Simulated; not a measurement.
# GaP (oS8 Cmcm): the structure under pressure

Aim: for GaP (oS8 Cmcm), follow the structure under pressure.

Computed with an electronic-structure code (DFT PBE, scalar-relativistic, plane waves, PAW, unless a step's input says otherwise).

**1. Starting point**

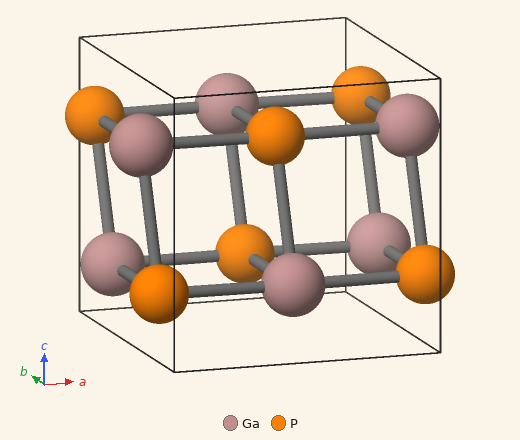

Start, viewed slightly off an axis; gallium pink, phosphorus orange. The cell drawn here is the conventional one.

Coordinates:

```
Ga P
1.0
     2.35000   -2.47500    0.00000
     2.35000    2.47500    0.00000
     0.00000    0.00000    4.70000
Ga P
2 2
Direct
  0.35000 0.65000 0.25000
  0.65000 0.35000 0.75000
  0.84000 0.16000 0.25000
  0.16000 0.84000 0.75000
```

**2. Cell and atoms relaxed at 30.7 GPa**

The input, input.yaml:

```yaml
crystal:
  lattice:
    - [2.35, -2.475, 0.0]
    - [2.35, 2.475, 0.0]
    - [0.0, 0.0, 4.7]
  atoms:
    - { symbol: Ga, position: [0.35, 0.65, 0.25] }
    - { symbol: Ga, position: [0.65, 0.35, 0.75] }
    - { symbol: P, position: [0.84, 0.16, 0.25] }
    - { symbol: P, position: [0.16, 0.84, 0.75] }
scf:
  occupations: { method: gaussian, width: 0.1 }
output:
  forces: true
  stress: true
  eigenvalues: true
  write_density: true
  write_potential: true
  elf: true
  volumetric_format: npy
hamiltonian:
  xc: pbe
basis:
  ecutwfc: 500
kpoints:
  mp_grid: { grid: [14, 14, 12] }
relax:
  f_tol: 0.005
  max_steps: 60
  cell: { stress_tol: 0.05, p_target: 30.7 }
```

Run with:

```console
dft run input.yaml --threads 4 --pin off --max-ram 10240MiB --backend cpu --events-out ev --progress --plain --runs-dir out
```

The program printed:

```text
Warning: RAYON_NUM_THREADS=4 ignored (pool sized by the plan → 4); use --threads N
Engine: dft, x86_64-unknown-linux-gnu
Pseudopotentials: kind: paw
Pseudopotential: Ga, paw, valence charge 13, recommended cutoff 420 eV (normal), Ga.paw
Pseudopotential: P, paw, valence charge 5, recommended cutoff 420 eV (normal), P.paw
Functional definition: PBE
  parameter kappa = 0.804
  parameter beta = 0.06672455060314922
  exchange = pbe_x(kappa = kappa, mu = beta*pi^2/3)
  correlation = pbe_c(beta = beta)
Crystal: 4 atoms, lattice volume = 54.673 Å³
Basis set: ecut = 500 eV, 1401 PW (Γ), exchange–correlation on 50×50×72 points (8 copies of the dense FFT grid, shifted against one another)
Bands: 22, of which v1, the nominal top of the filled ones, is band 18 counted from 1 (17 counted from 0)
Symmetry: 8 space group operations
Space group: Cmcm (ITA 63), of the structure as read, at distance tolerance 3.8e-5 Å
k-points: 399 of 2352
Non-local potential: Ga, projectors of the file, l = 0: 2, l = 1: 2, l = 2: 3, l = 3: 1
Non-local potential: P, projectors of the file, l = 0: 2, l = 1: 2, l = 2: 2
PAW form: soft (Blöchl's): semilocal exchange-correlation on the pseudo side does not see the compensation charge
PAW one-centre angular grid: Ga, 590 points (default); XC on 64 Gauss nodes
PAW one-centre angular grid: P, 110 points (default); XC on 64 Gauss nodes
Initial density: superposition of atomic densities (neutral atoms: chi_scale 0, normalization atom), corrected by the library's trained network
Initial wavefunctions: pseudopotential atomic-orbital guess
Functional: x = pbe(κ = 0.804, μ = 0.2195149727645171), c = pbe(β = 0.06672455060314922)
SCF iter   1: F=—  HF=-9076.327746 eV  |F-HF|=—  |Δ(HF+E_count)|=         —  Δρ=2.45e-3  dr2=2.81e-3  ethr=1.77e-3  ⟨swp⟩=5.6  Hψ=40255  notcnv=0
preconditioner: auto → Kerker (q_TF=auto, 2.545 Å⁻¹)  [metal: Δε(μ)=0.007 eV  Ē_g=14.263 eV  σ=0.100 eV  W_gap=0.04  n_scr=16 (ndim 8)  ℏωp=30.1 eV  f_vac=0.000  D(μ)=1.34/eV (n_scr^D=6)]
SCF iter   2: F=—  HF=-9076.327014 eV  |F-HF|=—  |Δ(HF+E_count)|=   7.31e-4  Δρ=1.47e-3  dr2=1.10e-3  ethr=7.79e-6  ⟨swp⟩=2.7  Hψ=18974  notcnv=0
SCF iter   3: F=—  HF=-9076.326800 eV  |F-HF|=—  |Δ(HF+E_count)|=   2.15e-4  Δρ=2.43e-4  dr2=2.91e-5  ethr=3.06e-6  ⟨swp⟩=2.0  Hψ=11849  notcnv=0
SCF iter   4: F=—  HF=-9076.326780 eV  |F-HF|=—  |Δ(HF+E_count)|=   1.99e-5  Δρ=1.79e-4  dr2=7.91e-6  ethr=8.07e-8  ⟨swp⟩=2.0  Hψ=15863  notcnv=0
SCF iter   5: F=—  HF=-9076.326781 eV  |F-HF|=—  |Δ(HF+E_count)|=   1.12e-6  Δρ=6.99e-5  dr2=1.53e-6  ethr=2.20e-8  ⟨swp⟩=2.0  Hψ=15564  notcnv=0
SCF iter   6: F=—  HF=-9076.326780 eV  |F-HF|=—  |Δ(HF+E_count)|=   1.22e-6  Δρ=3.32e-5  dr2=3.12e-7  ethr=4.25e-9  ⟨swp⟩=2.0  Hψ=12786  notcnv=0
SCF iter   7: F=-9076.326780 eV  HF=-9076.326780 eV  |F-HF|=5.42e-8  |Δ(HF+E_count)|=   1.58e-7  Δρ=1.16e-5  dr2=3.71e-8  ethr=2.78e-10  ⟨swp⟩=8.8  Hψ=60586  notcnv=0
SCF 1 converged in 7 iterations: F = -9076.326780 eV  dr2 = 3.71e-8
relax step   1: F+E_penalty+E_count = -9076.32677952 eV  Δ(F+E_penalty+E_count) = +0.000e0 eV  max|allowed force component| = 2.479e-1 eV/Å  Δτ_max = 0.0000 Å  P = +27.841 GPa  Ω = 54.673 Å³  (7 SCF iters, dr2 threshold 1.00e-7 eV, accepted)
Crystal: 4 atoms, lattice volume = 53.618 Å³
Basis set: ecut = 500 eV, 1353 PW (Γ), exchange–correlation on 50×50×72 points (8 copies of the dense FFT grid, shifted against one another)
Initial density: handed on by an earlier stage of this run
Initial wavefunctions: those handed on with the density
iter 1 solved again at ethr=5.55e-6 eV; its pass at ethr=3.10e-3 eV (dr2=2.00e-3 eV) is discarded
SCF iter   1: F=—  HF=-9076.170937 eV  |F-HF|=—  |Δ(HF+E_count)|=         —  Δρ=2.26e-3  dr2=2.10e-3  ethr=5.55e-6  ⟨swp⟩=1.8  Hψ=56020  notcnv=0
preconditioner: auto → Kerker (q_TF=auto, 2.553 Å⁻¹)  [metal: Δε(μ)=0.004 eV  Ē_g=14.352 eV  σ=0.100 eV  W_gap=0.02  n_scr=16 (ndim 8)  ℏωp=30.4 eV  f_vac=0.000  D(μ)=1.26/eV (n_scr^D=6)]
SCF iter   2: F=—  HF=-9076.170563 eV  |F-HF|=—  |Δ(HF+E_count)|=   3.74e-4  Δρ=1.35e-3  dr2=8.15e-4  ethr=5.55e-6  ⟨swp⟩=1.0  Hψ=8778  notcnv=0
SCF iter   3: F=—  HF=-9076.170353 eV  |F-HF|=—  |Δ(HF+E_count)|=   2.10e-4  Δρ=1.75e-4  dr2=1.04e-5  ethr=2.26e-6  ⟨swp⟩=2.0  Hψ=12228  notcnv=0
SCF iter   4: F=—  HF=-9076.170357 eV  |F-HF|=—  |Δ(HF+E_count)|=   3.98e-6  Δρ=1.17e-4  dr2=4.88e-6  ethr=2.89e-8  ⟨swp⟩=2.0  Hψ=15885  notcnv=0
SCF iter   5: F=-9076.170353 eV  HF=-9076.170353 eV  |F-HF|=5.95e-8  |Δ(HF+E_count)|=   3.54e-6  Δρ=2.78e-5  dr2=3.48e-7  ethr=1.11e-9  ⟨swp⟩=7.9  Hψ=74949  notcnv=0
the search or the solves at the SCF's close seem to have found levels that the self-consistency loop had missed (the run counts 1). By its estimate they hold under 1e-12 electrons; where the run keeps them, the occupations were computed again with them
SCF 2 converged in 5 iterations: F = -9076.170353 eV  dr2 = 3.48e-7
relax step   2: F+E_penalty+E_count = -9076.17035305 eV  Δ(F+E_penalty+E_count) = +1.564e-1 eV  max|allowed force component| = 1.654e-1 eV/Å  Δτ_max = 0.0129 Å  P = +31.591 GPa  Ω = 53.618 Å³  energy of the carried Pulay correction = +1.570e-4 eV  (5 SCF iters, dr2 threshold 4.00e-7 eV, accepted)
Crystal: 4 atoms, lattice volume = 53.794 Å³
Basis set: ecut = 500 eV, 1369 PW (Γ), exchange–correlation on 50×50×72 points (8 copies of the dense FFT grid, shifted against one another)
iter 1 solved again at ethr=7.87e-6 eV; its pass at ethr=3.10e-3 eV (dr2=2.83e-3 eV) is discarded
SCF iter   1: F=—  HF=-9076.219928 eV  |F-HF|=—  |Δ(HF+E_count)|=         —  Δρ=2.96e-3  dr2=2.85e-3  ethr=7.87e-6  ⟨swp⟩=2.0  Hψ=56640  notcnv=0
preconditioner: auto → Kerker (q_TF=auto, 2.552 Å⁻¹)  [metal: Δε(μ)=0.022 eV  Ē_g=14.360 eV  σ=0.100 eV  W_gap=0.12  n_scr=16 (ndim 8)  ℏωp=30.4 eV  f_vac=0.000  D(μ)=1.15/eV (n_scr^D=6)]
SCF iter   2: F=—  HF=-9076.219440 eV  |F-HF|=—  |Δ(HF+E_count)|=   4.88e-4  Δρ=1.74e-3  dr2=1.13e-3  ethr=7.87e-6  ⟨swp⟩=1.0  Hψ=8778  notcnv=0
SCF iter   3: F=—  HF=-9076.219150 eV  |F-HF|=—  |Δ(HF+E_count)|=   2.90e-4  Δρ=2.36e-4  dr2=1.62e-5  ethr=3.14e-6  ⟨swp⟩=2.7  Hψ=15276  notcnv=0
SCF iter   4: F=—  HF=-9076.219154 eV  |F-HF|=—  |Δ(HF+E_count)|=   3.93e-6  Δρ=1.17e-4  dr2=4.18e-6  ethr=4.50e-8  ⟨swp⟩=2.0  Hψ=15971  notcnv=0
SCF iter   5: F=—  HF=-9076.219150 eV  |F-HF|=—  |Δ(HF+E_count)|=   4.28e-6  Δρ=3.43e-5  dr2=4.24e-7  ethr=1.16e-8  ⟨swp⟩=2.0  Hψ=15987  notcnv=0
SCF iter   6: F=-9076.219150 eV  HF=-9076.219150 eV  |F-HF|=5.48e-9  |Δ(HF+E_count)|=   1.62e-8  Δρ=1.00e-5  dr2=3.33e-8  ethr=1.11e-9  ⟨swp⟩=11.6  Hψ=79985  notcnv=0
SCF 3 converged in 6 iterations: F = -9076.219150 eV  dr2 = 3.33e-8
relax step   3: F+E_penalty+E_count = -9076.21914965 eV  Δ(F+E_penalty+E_count) = -4.880e-2 eV  max|allowed force component| = 7.681e-2 eV/Å  Δτ_max = 0.0204 Å  P = +31.023 GPa  Ω = 53.794 Å³  energy of the carried Pulay correction = +1.306e-4 eV  (6 SCF iters, dr2 threshold 4.00e-7 eV, accepted)
[... 10 lines left out ...]
relax step   4: F+E_penalty+E_count = -9076.24717227 eV  Δ(F+E_penalty+E_count) = -2.802e-2 eV  max|allowed force component| = 5.153e-2 eV/Å  Δτ_max = 0.0203 Å  P = +30.930 GPa  Ω = 53.919 Å³  energy of the carried Pulay correction = +1.119e-4 eV  (5 SCF iters, dr2 threshold 4.00e-7 eV, accepted)
[... 12 lines left out ...]
relax step   5: F+E_penalty+E_count = -9076.30349319 eV  Δ(F+E_penalty+E_count) = -5.632e-2 eV  max|allowed force component| = 1.105e-2 eV/Å  Δτ_max = 0.0428 Å  P = +30.701 GPa  Ω = 54.197 Å³  energy of the carried Pulay correction = +7.043e-5 eV  (6 SCF iters, dr2 threshold 4.00e-7 eV, accepted)
[... 8 lines left out ...]
relax step   6: F+E_penalty+E_count = -9076.29733829 eV  Δ(F+E_penalty+E_count) = +6.155e-3 eV  max|allowed force component| = 3.375e-3 eV/Å  Δτ_max = 0.0064 Å  P = +30.692 GPa  Ω = 54.164 Å³  energy of the carried Pulay correction = +7.536e-5 eV  (4 SCF iters, dr2 threshold 4.00e-7 eV, accepted)
[... 7 lines left out ...]
relax step   7: F+E_penalty+E_count = -9076.29736583 eV  Δ(F+E_penalty+E_count) = -2.754e-5 eV  max|allowed force component| = 3.941e-4 eV/Å  Δτ_max = 0.0005 Å  P = +30.698 GPa  Ω = 54.164 Å³  energy of the carried Pulay correction = +7.535e-5 eV  (4 SCF iters, dr2 threshold 1.20e-8 eV, accepted)
Basis set: ecut = 500 eV, 1373 PW (Γ), exchange–correlation on 54×54×72 points (8 copies of the dense FFT grid, shifted against one another)
Initial wavefunctions: pseudopotential atomic-orbital guess (no wavefunctions were taken with the density)
iter 1 solved again at ethr=6.63e-8 eV; its pass at ethr=3.10e-3 eV (dr2=2.39e-5 eV) is discarded
SCF iter   1: F=—  HF=-9076.297292 eV  |F-HF|=—  |Δ(HF+E_count)|=         —  Δρ=9.16e-5  dr2=1.15e-7  ethr=6.63e-8  ⟨swp⟩=3.1  Hψ=66209  notcnv=0
SCF iter   2: F=—  HF=-9076.297311 eV  |F-HF|=—  |Δ(HF+E_count)|=   1.90e-5  Δρ=4.69e-5  dr2=3.94e-8  ethr=3.19e-10  ⟨swp⟩=2.3  Hψ=14701  notcnv=0
SCF iter   3: F=—  HF=-9076.297316 eV  |F-HF|=—  |Δ(HF+E_count)|=   4.85e-6  Δρ=4.23e-6  dr2=1.14e-9  ethr=1.09e-10  ⟨swp⟩=2.1  Hψ=15206  notcnv=0
SCF iter   4: F=—  HF=-9076.297316 eV  |F-HF|=—  |Δ(HF+E_count)|=   2.31e-8  Δρ=1.27e-6  dr2=1.52e-10  ethr=3.16e-12  ⟨swp⟩=2.0  Hψ=15987  notcnv=0
SCF iter   5: F=-9076.297316 eV  HF=-9076.297316 eV  |F-HF|=2.91e-11  |Δ(HF+E_count)|=   3.14e-9  Δρ=2.10e-7  dr2=1.45e-11  ethr=1.00e-12  ⟨swp⟩=6.5  Hψ=45608  notcnv=0
SCF 8 converged in 5 iterations: F = -9076.297316 eV  dr2 = 1.45e-11
relax step   8: F+E_penalty+E_count = -9076.29731631 eV  Δ(F+E_penalty+E_count) = +4.953e-5 eV  max|allowed force component| = 3.813e-4 eV/Å  Δτ_max = 0.0000 Å  P = +30.697 GPa  Ω = 54.164 Å³  stress off target by 5.29e-3 GPa  SCF on the basis re-selected at this cell (its energy is not comparable with the rows above)  (5 SCF iters)
basis re-selected at this cell: Δ(F+E_penalty+E_count) = +4.953e-5 eV, ΔP = -0.001 GPa vs the last step (what re-selecting the basis moved, of the pressure what is left beyond the Pulay correction that the steps carried, after the strain that the cell walked since its last selection, with what the two solves' SCF thresholds leave and, on support functions, any second-order correction that the steps lacked; it is no measure of the basis error at this ecutwfc). The dense FFT grid was sized anew with the basis: this SCF ran on 27×27×36 points, the steps before it on 25×25×36, so part of this shift can come from that change (see relax.cell in the input reference). This SCF's stress stands 5.29e-3 GPa from its target on what of the cell is left free (relax.cell.stress_tol is 5.00e-2 GPa) and its largest allowed force component is 3.81e-4 eV/Å (relax.f_tol is 5.00e-3 eV/Å): within both
SCF converged after 5 iterations
Free energy (F): -9076.297316 eV
Harris-Foulkes:  -9076.297316 eV  (|F-HF|=2.91e-11)
Internal energy: -9076.291619 eV  (E = F + TS)
E sigma→0 (E₀):  -9076.294468 eV
Entropy (-TS):   -0.005697 eV (-1.424 meV/atom)
Fermi energy:    13.376251 eV
--- Per-component energies (eV) ---
  E_band       = 76.419722
  E_kinetic    = 386.358473
  E_local      = -3626.502247  (includes V_loc(G=0)·N_el)
  E_nonlocal   = 919.165489
  E_hartree    = 1740.293572
  E_xc         = -268.379359
  E_vxc        = -247.277101  (∫ρ·V_xc dr)
  E_paw        = -5115.714082  (= ΣΔE_a)
  E_vpaw       = -835.912087  (= ΣTr[D̂ρ^β])
  E_aug_tail   = -0.000081  (compensation charges beyond the density's cutoff)
  E_ewald      = -3111.513385
  E_smearing   = -0.005697  (= −TS)
  E_closure    = 0.000000  (closes the sum)
  Σ components = -9076.297316   (vs F -9076.297316, Δ=0.00e0)
--- Forces (eV/Å), atoms counted from 1 ---
  atom   1  Ga     0.00000000    -0.00038129     0.00000000
  atom   2  Ga    -0.00000000     0.00038129    -0.00000000
  atom   3  P      0.00000000     0.00009315     0.00000000
  atom   4  P     -0.00000000    -0.00009315    -0.00000000
  max |Σ_I F_I| component: 1.21e-17 eV/Å
--- Stress (GPa, compression-positive) ---
       30.697970       0.000000       0.000000
        0.000000      30.698135       0.000000
        0.000000       0.000000      30.694712
  P = ⅓ Tr σ = 30.6969 GPa (306.969 kbar)
--- Band table (eV; the first three rows and the last of 399) ---
  k-point 0: bands = ["-2.3031", "-2.2625", "-1.9512", "-1.9215", "-1.9190", "-1.8652", "-1.8573", "-1.8313", "-1.8052", "-1.7605", "-1.7351", "3.7551", "5.7104", "9.4054", "9.5882", "9.6808", "11.7181", "13.8254", "14.4502", "16.3965", "16.8682", "18.2424"]
  k-point 1: bands = ["-2.2607", "-2.2594", "-1.9467", "-1.9222", "-1.9211", "-1.8696", "-1.8555", "-1.8341", "-1.8015", "-1.7579", "-1.7327", "3.3066", "6.1977", "9.4445", "9.6692", "9.7160", "11.6954", "13.5237", "14.2401", "16.7319", "16.7674", "18.4986"]
  k-point 2: bands = ["-2.2500", "-2.1518", "-1.9342", "-1.9260", "-1.9086", "-1.8809", "-1.8497", "-1.8368", "-1.7920", "-1.7519", "-1.7287", "2.4888", "7.1068", "9.5591", "9.8199", "9.9328", "11.6228", "12.8935", "13.7465", "16.5483", "17.4152", "18.6839"]
  k-point 398: bands = ["-2.2208", "-2.2208", "-1.9794", "-1.9794", "-1.8327", "-1.8327", "-1.7830", "-1.7830", "-1.7330", "-1.7330", "3.5695", "3.5695", "6.1480", "6.1480", "6.9901", "6.9901", "7.2133", "7.2133", "16.7100", "16.7100", "19.4533", "19.4533"]
--- Relaxed structure (7 steps of the walk, 7 accepted, 1 SCFs on fresh bases) ---
  F+E_penalty+E_count = -9076.29731631 eV   max|allowed force component| = 3.813e-4 eV/Å   (the final SCF, on the basis selected at the relaxed cell)
  cell:  # Å, volume = 54.1641 Å³
    - [2.3792119481350626, -2.4786699297300276, 4.628633036913488e-33]
    - [2.3792119481350626, 2.4786699297300276, 4.911212915353305e-33]
    - [9.539845952266793e-33, 2.6830816740750355e-34, 4.592294767557177]
  atoms:
    - { symbol: Ga, position: [0.333484561699793, 0.666515438300207, 0.25] }
    - { symbol: Ga, position: [0.666515438300207, 0.333484561699793, 0.75] }
    - { symbol: P, position: [0.8249676085754132, 0.17503239142458676, 0.25] }
    - { symbol: P, position: [0.17503239142458676, 0.8249676085754132, 0.75] }
```

Run time: 35 s. Hardware: 4 threads of AMD EPYC 9R45 (Zen 5), shared host; peak memory 0.84 GiB.

Relaxation path:

| step | energy from step 1 (eV/cell) | largest force component (eV/Å) | pressure (GPa) | volume (Å³) |
| --- | --- | --- | --- | --- |
| 1 | 0.0000 | 0.2479 | 27.84 | 54.67 |
| 2 | 0.1564 | 0.1654 | 31.59 | 53.62 |
| 3 | 0.1076 | 0.0768 | 31.02 | 53.79 |
| 4 | 0.0796 | 0.0515 | 30.93 | 53.92 |
| 5 | 0.0233 | 0.0110 | 30.70 | 54.20 |
| 6 | 0.0294 | 0.0034 | 30.69 | 54.16 |
| 7 | 0.0294 | 0.0004 | 30.70 | 54.16 |
| 8 | 0.0295 | 0.0004 | 30.70 | 54.16 |

Step 1 is the start. Step 8 repeats the geometry before it on a plane-wave basis chosen anew for that cell, so its energy need not be comparable with the rows above.

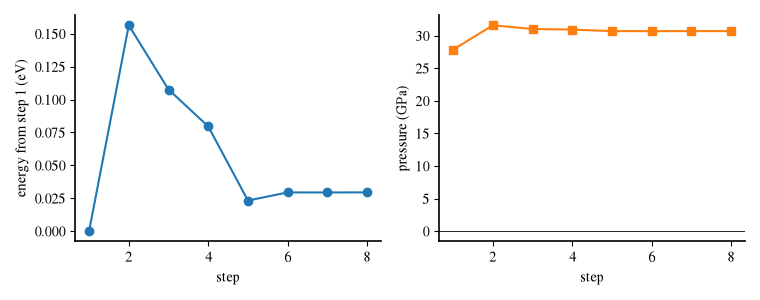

Energy and pressure along the relaxation.

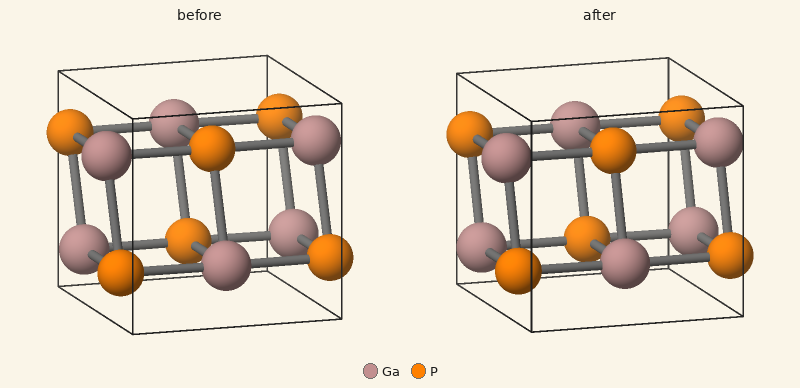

Before and after, at one scale.

Lengths and angles in the start's conventional setting:

«Before» is this run's own start.

|  | before | after | change |
| --- | --- | --- | --- |
| a (Å) | 4.700 | 4.758 | +1.2 % |
| b (Å) | 4.950 | 4.957 | +0.1 % |
| c (Å) | 4.700 | 4.592 | -2.3 % |
| volume (Å³/atom) | 13.67 | 13.54 | -0.9 % |
| shortest distance (Å) | 2.351 | 2.380 | +1.2 % |
| space group (0.01 Å) | Cmcm | Cmcm | same |

Forces and stress were held to the start's 8 operations: a distortion of lower symmetry was not tested.

The maps below are laid out on this run's own conventional cell (a, b, c = 4.758, 4.957, 4.592 Å).

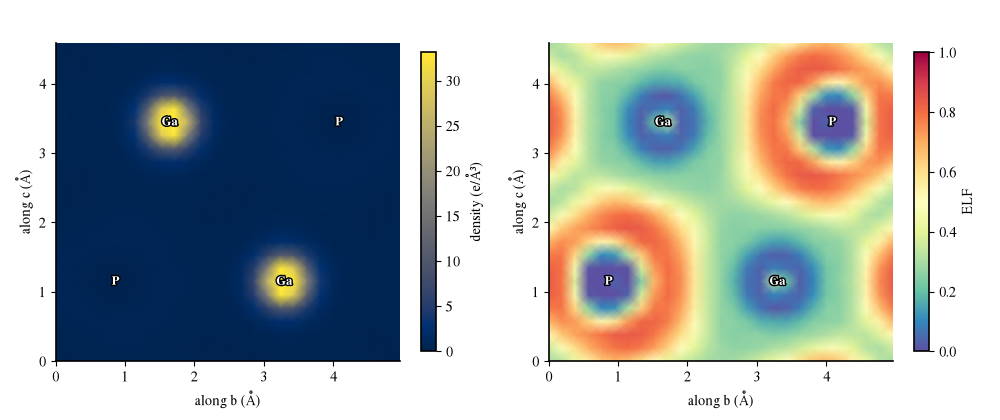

Density (left) and ELF (right) in a lattice plane of the grid's cell (edges 4.96 and 4.59 Å, at 0.000 of the third edge), which holds Ga and P. Only atoms in the plane are labelled; the density scale stops at 33.14 e/Å³. Both are smooth fields of the valence electrons: close to the nuclei they are not physical.

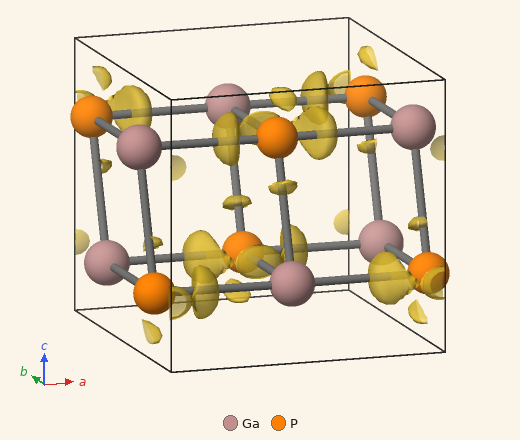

Surface of ELF = 0.82, drawn in one cell.

Maxima of ELF outside the ion cores: 0.88 on the P–Ga line, 0.8 Å from P.

(Continued in part 2 of 3.)
